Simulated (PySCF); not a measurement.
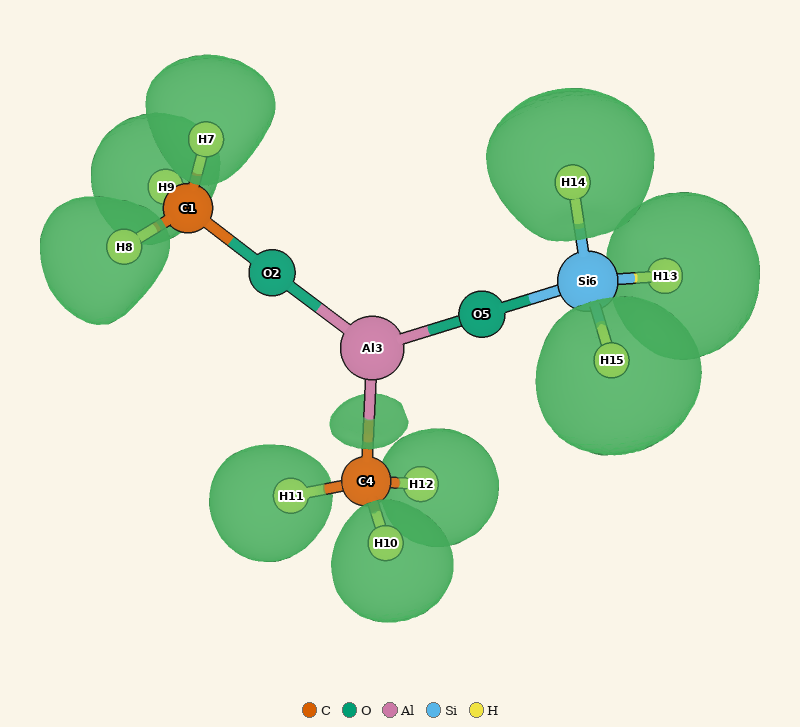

C2H9AlO2Si (SMILES C[O][Al]([CH3])[O][SiH3]). Isosurface of the ELF at 0.9 (green), seen at a tilt. Only the valence region is drawn (cores and ρ < 0.01 e/Å³ removed).

Geometry: GFN2-xTB.

Level of theory: PBE0/pcSseg-1, SCF density, gas phase, non-relativistic (PySCF 2.14.0).

```xyz
15

C     2.2903    1.6229   -0.8918
O     1.3166    0.6926   -0.5240
Al    0.1526   -0.3915   -0.0836
C     0.4601   -2.3463   -0.2898
O    -1.3198    0.1264    0.5516
Si   -2.7382    0.6273    1.1669
H     1.9335    2.6398   -0.7110
H     2.5265    1.5142   -1.9536
H     3.2008    1.4585   -0.3094
H    -0.3136   -2.7976   -0.9095
H     1.4279   -2.5534   -0.7421
H     0.4202   -2.8499    0.6753
H    -2.8358    0.0693    2.5182
H    -2.7361    2.0913    1.1908
H    -3.7894    0.1045    0.2900
```

Question: What do the ELF domains correspond to?

Answer: The ELF exceeds this value in one region between bonded Al–C atoms (shared pairs) and nine regions around hydrogen nuclei.

Values along some short contacts:
C–O (1.40 Å): the ELF peaks at about 0.90 between the atoms (a polar covalent bond). Si–O (1.63 Å): the ELF peaks at about 0.85 between the atoms, as expected for a polar covalent bond.

Cost: the PBE0/pcSseg-1 NMR shielding run behind this (15 atoms in its input) took 43 s on one thread of Arm Neoverse N1, with a peak memory of 0.7 GiB. The host was shared, so the time is rough.
